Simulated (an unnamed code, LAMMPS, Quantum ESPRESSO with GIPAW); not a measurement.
# 31P and 11B NMR of a model of borophosphate glass

Which local units give which NMR lines? A small periodic model is made and every site computed. The system is a borophosphate glass of 47 atoms, P8B4Na6O29. Measured values for like units in real glasses exist for 11B in B[4]; they stand at the end.

Report form: the programs' logs are mostly left out.

## Step 1: A classical quench

A disordered network takes many picoseconds of dynamics to form, which is cheap only with a classical potential.

4 P2O5, 2 B2O3 and 3 Na2O are placed at random in a cube, melted at 3000 K and cooled at 10 K/ps under a pair potential with partial charges, then annealed from 600 K and put through a short minimisation. The parameters are a working set for making starting structures, not a validated force field for this composition.

Contents of glass.data:

```
glass

47 atoms
4 atom types

0 8.5862 xlo xhi
0 8.5862 ylo yhi
0 8.5862 zlo zhi

Masses

1 30.974 # P
2 10.810 # B
3 22.990 # Na
4 15.999 # O

Atoms # charge

1 1 2.3625 8.5041 5.6295 1.6463
2 1 2.3625 7.9219 8.4375 7.0851
3 1 2.3625 4.5565 0.7256 0.2573
4 1 2.3625 4.7919 5.7409 1.4383
5 1 2.3625 0.0565 1.8475 1.9184
6 1 2.3625 2.9065 2.3906 8.0679
7 1 2.3625 1.7551 0.9139 2.0773
8 1 2.3625 1.8557 3.3725 2.3472
9 2 1.4175 5.8657 7.6710 0.4279
10 2 1.4175 4.5074 2.2941 1.7623
11 2 1.4175 1.9857 4.7544 5.3322
12 2 1.4175 4.0895 5.0750 6.6262
13 3 0.4725 3.5676 4.1850 8.3809
14 3 0.4725 3.7919 1.8605 5.6523
15 3 0.4725 7.1805 3.2288 6.8709
16 3 0.4725 0.1362 7.5505 0.5542
17 3 0.4725 0.5474 3.7901 4.8130
18 3 0.4725 6.1852 6.2618 6.4100
19 4 -0.9450 7.4834 4.8062 0.1569
20 4 -0.9450 1.4947 3.8119 7.0270
21 4 -0.9450 2.5311 6.4021 0.3901
22 4 -0.9450 2.0199 2.0710 6.0388
23 4 -0.9450 1.3583 0.2216 6.3392
24 4 -0.9450 7.8544 8.1386 3.7554
[... 20 lines left out ...]
45 4 -0.9450 5.3647 4.1816 4.8730
46 4 -0.9450 7.6424 4.1496 2.2585
47 4 -0.9450 3.2849 0.0488 7.0061
```

Contents of in.glass:

```
units metal
atom_style charge
boundary p p p
read_data glass.data
pair_style hybrid/overlay coul/dsf 0.25 8.0 buck 7.0 pedone 4.0
pair_coeff * * coul/dsf
pair_coeff 1 1 pedone 0.0 1.0 1.0 20.0 # short-range wall
pair_coeff 1 2 pedone 0.0 1.0 1.0 20.0 # short-range wall
pair_coeff 1 3 pedone 0.0 1.0 1.0 20.0 # short-range wall
pair_coeff 1 4 buck 26655.47 0.182 86.86 # P-O
pair_coeff 1 4 pedone 0.0 1.0 1.0 0.3 # short-range wall
pair_coeff 2 2 buck 484.4 0.35 0.0 # B-B
pair_coeff 2 2 pedone 0.0 1.0 1.0 20.0 # short-range wall
pair_coeff 2 3 pedone 0.0 1.0 1.0 20.0 # short-range wall
pair_coeff 2 4 buck 206941.81 0.124 35.0018 # B-O
pair_coeff 2 4 pedone 0.0 1.0 1.0 0.3 # short-range wall
pair_coeff 3 3 pedone 0.0 1.0 1.0 20.0 # short-range wall
pair_coeff 3 4 buck 120303.8 0.17 0.0 # Na-O
pair_coeff 3 4 pedone 0.0 1.0 1.0 0.3 # short-range wall
pair_coeff 4 4 buck 9022.79 0.265 85.0921 # O-O
pair_coeff 4 4 pedone 0.0 1.0 1.0 30.0 # short-range wall
neigh_modify every 1 delay 0 check yes one 4000
minimize 1e-6 1e-6 300 3000
reset_timestep 0
timestep 0.001
velocity all create 3000 6215 mom yes rot yes
thermo_style custom step temp pe press vol density
thermo 5000
fix 1 all nvt temp 3000 3000 0.1
run 20000
unfix 1
timestep 0.002
thermo 11250
dump 1 all custom 27000 quench.dump id type xs ys zs
dump_modify 1 sort id
fix 2 all nvt temp 3000 300 0.1
run 135000
unfix 2
undump 1
thermo 2500
fix 3 all nvt temp 600 300 0.1
run 15000
unfix 3

minimize 1e-10 1e-8 2000 20000
write_dump all custom final.dump id type xs ys zs modify sort id
```

Launch:

```console
lmp -in in.glass -log none -nocite
```

## Step 2: Relaxing the model

NMR parameters follow bond lengths and angles closely, so the start is relaxed by DFT first. Cell and atoms are free.

This step: DFT, PBE, plane waves, PAW, scalar-relativistic, relaxation; PAW set soft_1 (unnamed code).

Contents of input.yaml:

```yaml
crystal:
  lattice:
    - [8.5862, 0.0, 0.0]
    - [0.0, 8.5862, 0.0]
    - [0.0, 0.0, 8.5862]
  atoms:
    - { symbol: P, position: [0.260159, 0.634541, 0.568552] }
    - { symbol: P, position: [0.43998, 0.410406, 0.780648] }
    - { symbol: P, position: [0.973901, 0.683962, 0.97449] }
    - { symbol: P, position: [0.582323, 0.09637, 0.206594] }
    - { symbol: P, position: [0.123219, 0.062724, 0.261545] }
    - { symbol: P, position: [0.342335, 0.896813, 0.053951] }
    - { symbol: P, position: [0.898594, 0.661704, 0.505224] }
    - { symbol: P, position: [0.894028, 0.193661, 0.77016] }
[... 35 atom lines left out ...]
    - { symbol: O, position: [0.741414, 0.022823, 0.156505] }
    - { symbol: O, position: [0.8666, 0.83823, 0.536817] }
    - { symbol: O, position: [0.066609, 0.955847, 0.684819] }
    - { symbol: O, position: [0.422599, 0.739335, 0.053971] }
  symmetry: { detect: false }
kpoints:
  mp_grid: { grid: [2, 2, 2] }
scf:
  occupations: { method: fermi_dirac, width: 0.05 }
hamiltonian:
  xc: pbe
  pseudopotentials: { kind: paw, paw: { folder: soft_1 } }
output:
  forces: true
  stress: true
relax:
  f_tol: 0.04
  max_steps: 100
  escape_saddle: false
  cell: { stress_tol: 0.4, fix: [] }
```

Launch:

```console
dft run input.yaml --threads 4 --pin off --max-ram 14336MiB --backend cpu --events-out ev --progress --plain --runs-dir out
```

It took 8.1 min on 4 threads of Arm Neoverse V1, shared host; peak memory 2.6 GiB.

The steps of the relaxation (22 of 25):

```csv
step,energy less that of the first step (eV),largest force component (eV/Å),pressure (GPa),volume (Å³)
1,0.0000,3.6268,-2.84,633.00
2,-1.8831,2.4727,-1.08,616.16
3,-2.9197,1.1373,0.78,603.56
4,-3.2142,0.8153,0.67,603.07
6,-3.6274,0.3714,-0.10,602.82
7,-3.7620,0.3409,-0.30,602.53
8,-3.8539,0.3866,-0.33,602.11
9,-3.9079,0.3018,0.29,600.15
10,-3.9430,0.3122,0.03,601.33
11,-3.9666,0.2099,-0.02,601.56
12,-3.9813,0.2276,-0.04,601.90
14,-4.0141,0.0874,0.05,601.30
15,-4.0313,0.1100,-0.03,600.64
16,-4.0410,0.1673,-0.04,602.12
17,-4.0499,0.2664,-0.03,606.60
18,-4.0517,0.1612,0.02,608.12
19,-4.0604,0.2796,0.03,608.56
20,-4.0756,0.0852,0.06,608.38
22,-4.0777,0.0542,-0.01,609.39
23,-4.0800,0.0760,0.04,607.51
24,-4.0802,0.0371,-0.01,609.10
25*,-4.0558,0.0374,-0.10,609.10
```

Relaxation steps marked * repeat the geometry before them on a plane-wave basis chosen anew for their cell, so energy and pressure can jump there. Other such steps can lie between the rows shown. Relaxation steps 21, 23 were tried and not accepted.

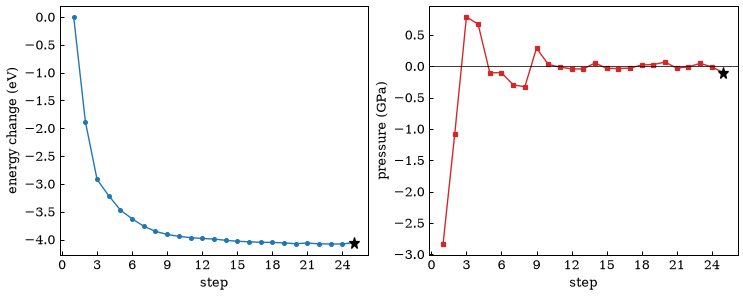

Energy and pressure along the relaxation. Stars mark steps on a basis chosen anew.

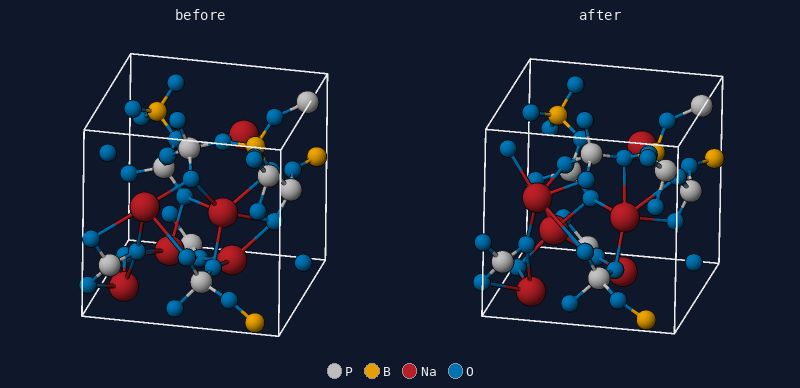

The structure before and after the relaxation, drawn at the same scale. Bonds to atoms that aren't drawn are left out.

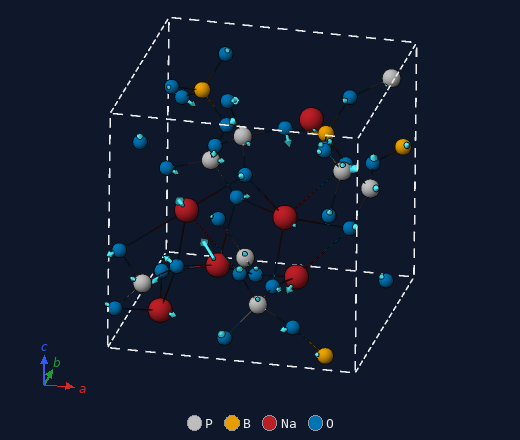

Displacements in the relaxation, scaled, measured against the changing cell; the longest in the cell stands for 1.69 Å. Bonds to atoms that aren't drawn are left out.

```csv
cell as run,before,after,change
a (Å),8.586,8.407,-2.1 %
b (Å),8.586,8.339,-2.9 %
c (Å),8.586,8.699,+1.3 %
α (°),90.00,92.31,+2.6 %
β (°),90.00,88.50,-1.7 %
γ (°),90.00,90.49,+0.5 %
volume (Å³/atom),13.47,12.96,-3.8 %
```

The atoms that moved most (Å, as changes of fractional coordinates times the final cell):

```csv
atom,dx,dy,dz,length
Na16,-0.921,1.366,0.374,1.690
Na17,-0.469,0.689,0.075,0.837
O31,0.571,-0.527,0.010,0.777
O25,0.192,-0.123,-0.625,0.666
Na15,-0.244,-0.020,-0.488,0.546
O41,-0.451,0.123,0.242,0.526
O38,0.256,0.433,-0.126,0.519
O45,0.116,-0.291,0.412,0.518
```

## Step 3: Field gradients

Nuclei with spin above ½ feel the field gradient, which sets the width and offset of their lines. It is a ground-state property, so one SCF run gives it.

This step: DFT, PBE, plane waves, PAW, scalar-relativistic, field gradients; PAW set soft_1, on the relaxed atoms.

Contents of input.yaml:

```yaml
crystal:
  lattice:
    - [8.40608484, -0.03449303, 0.11190758]
    - [-0.03449303, 8.33688154, -0.17138818]
    - [0.11190758, -0.17138818, 8.69656999]
  atoms:
    - { symbol: P, position: [0.302335, 0.62871521, 0.57170929] }
    - { symbol: P, position: [0.46331686, 0.39384351, 0.76358756] }
[... 39 atom lines left out ...]
    - { symbol: O, position: [0.12416793, 0.62776544, 0.50239777] }
    - { symbol: O, position: [0.4132235, 0.62394943, 0.43434042] }
    - { symbol: O, position: [0.70573624, -0.00462984, 0.15242342] }
    - { symbol: O, position: [0.87965659, 0.8043161, 0.58334191] }
    - { symbol: O, position: [0.11894144, 0.95564033, 0.65516584] }
    - { symbol: O, position: [0.41677443, 0.76716765, 0.06762977] }
  symmetry: { detect: false }
kpoints:
  mp_grid: { grid: [2, 2, 2] }
scf:
  occupations: { method: fixed }
hamiltonian:
  xc: pbe
  pseudopotentials: { kind: paw, frozen_core: stored, paw: { folder: soft_1 } }
output:
  forces: true
  stress: true
  efg: { quadrupole_moments_barn: { B: 0.04059, Na: 0.104, O: -0.02558 } }
  write_density: true
  write_potential: true
  elf: true
  volumetric_format: npy
```

The job ended after 37 s (4 threads; peak memory 2.5 GiB; 2.4 min of CPU time).

The largest coupling is 9.8 MHz, on O42 (bridging P-O-P).

## Step 4: Ground state in pw.x

gipaw.x reads the ground state of pw.x, so the SCF is repeated there with files that carry the core reconstruction and a tight threshold. One k-point at (¼, ¼, ¼) stands for the zone, which converges faster than Γ at the same cost.

A patched development version of Quantum ESPRESSO. The PAW files were made with ld1.x from the pslibrary 1.0.0 recipes, with GIPAW reconstruction switched on.

Contents of scf.in:

```
&control
  calculation = 'scf'
  prefix = 'x'
  outdir = './tmp/'
  pseudo_dir = './'
/
&system
  ibrav = 0
  nat = 47
  ntyp = 4
  ecutwfc = 70
  ecutrho = 420
  nbnd = 140
  nosym = .true.
/
&electrons
  conv_thr = 1.0d-09
  mixing_beta = 0.7
  electron_maxstep = 100
/
ATOMIC_SPECIES
  P 30.974 P.pbe-n-kjpaw_psl.1.0.0-gipaw.UPF
  B 10.810 B.pbe-n-kjpaw_psl.1.0.0-gipaw.UPF
  Na 22.990 Na.pbe-spn-kjpaw_psl.1.0.0-gipaw.UPF
  O 15.999 O.pbe-n-kjpaw_psl.1.0.0-gipaw.UPF
CELL_PARAMETERS angstrom
  8.40608484 -0.03449303 0.11190758
  -0.03449303 8.33688154 -0.17138818
  0.11190758 -0.17138818 8.69656999
ATOMIC_POSITIONS crystal
  P 0.30233500 0.62871521 0.57170929
  P 0.46331686 0.39384351 0.76358756
  P 0.96509971 0.67897734 0.96070827
  P 0.57656354 0.11938115 0.21174188
  P 0.08649141 0.06923200 0.27280314
  P 0.33529293 0.92319793 0.05401664
  P 0.92793709 0.63312652 0.51912362
  P 0.89806502 0.17815392 0.79683865
[... 35 atom lines left out ...]
  O 0.70573624 -0.00462984 0.15242342
  O 0.87965659 0.80431610 0.58334191
  O 0.11894144 0.95564033 0.65516584
  O 0.41677443 0.76716765 0.06762977
K_POINTS crystal
  1
  0.25 0.25 0.25 1
```

Launch:

```console
mpirun -np 4 pw.x -in scf.in > scf.out
```

## Step 5: Shieldings

A weak, long-wave magnetic field induces currents, and the field that they make at each nucleus is its shielding.

Contents of nmr.in:

```
&inputgipaw
  job = 'nmr'
  prefix = 'x'
  tmp_dir = './tmp/'
  restart_mode = 'from_scratch'
  verbosity = 'low'
  q_gipaw = 0.01
  spline_ps = .true.
  conv_threshold = 1.0d-12
  use_nmr_macroscopic_shape = .false.
  pawproj(1) = .true.
  pawproj(2) = .true.
  pawproj(3) = .true.
  pawproj(4) = .true.
/
```

Launch:

```console
mpirun -np 4 gipaw.x -in nmr.in > nmr.out
```

This build of gipaw.x prints that it isn't audited and that its numbers are no references by themselves.

The f-sum rule, a check on cutoff and mesh, is missed by at most 0.048 electrons on its diagonal, or 0.001 an atom. Its off-diagonal terms don't vanish on a single k-point.

[end of part 1 of 2]

[Logs are printed without paths, hosts, clocks, repeated set-up lines and the standing remarks that a program may print on its own settings, such as how far it seeks lower states.]

[Hosts, paths, dates, database ids (printed as entryN), source tags and the programs' standing remarks are cut or masked in the printed files.]

[Where a shifted k mesh is named, it is that of the shielding runs; field gradients and relaxations by the unnamed code can have run on the unshifted mesh.]

[This study's Quantum ESPRESSO runs used a patched development version (8.0dev).]
